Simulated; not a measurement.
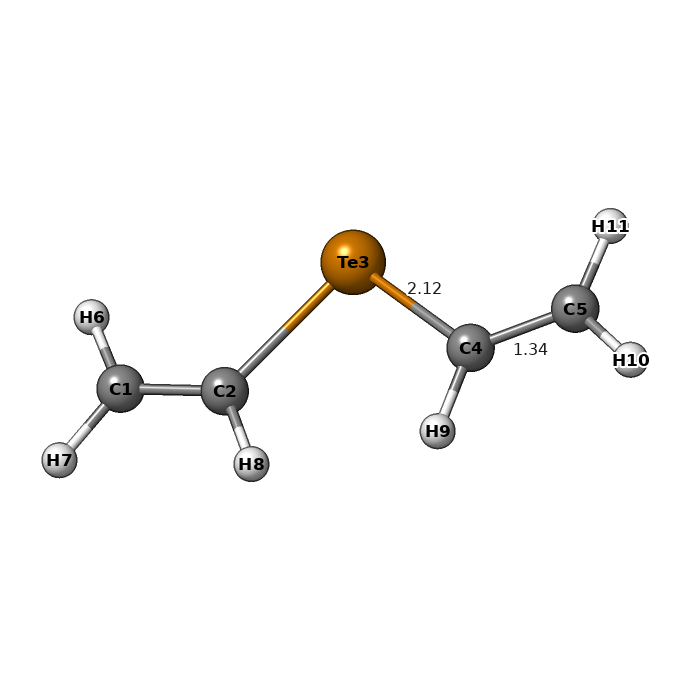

Bond lengths are marked in Å; every bond is drawn as one stick. Computed geometry: PBE-D4/def2-SVP optimisation. No frequency run is at hand to confirm it as a minimum.

Which of the marked bonds are single, double, triple or aromatic?

Answer. Te3–C4 single; C4–C5 double.

Give the structure as SMILES.

Answer. C=C[Te]C=C

Run time: the run behind this (11 atoms in its input) needed 33 s of wall time on 4 threads of Arm Neoverse V1. The host was shared with other jobs. The program was a development build.
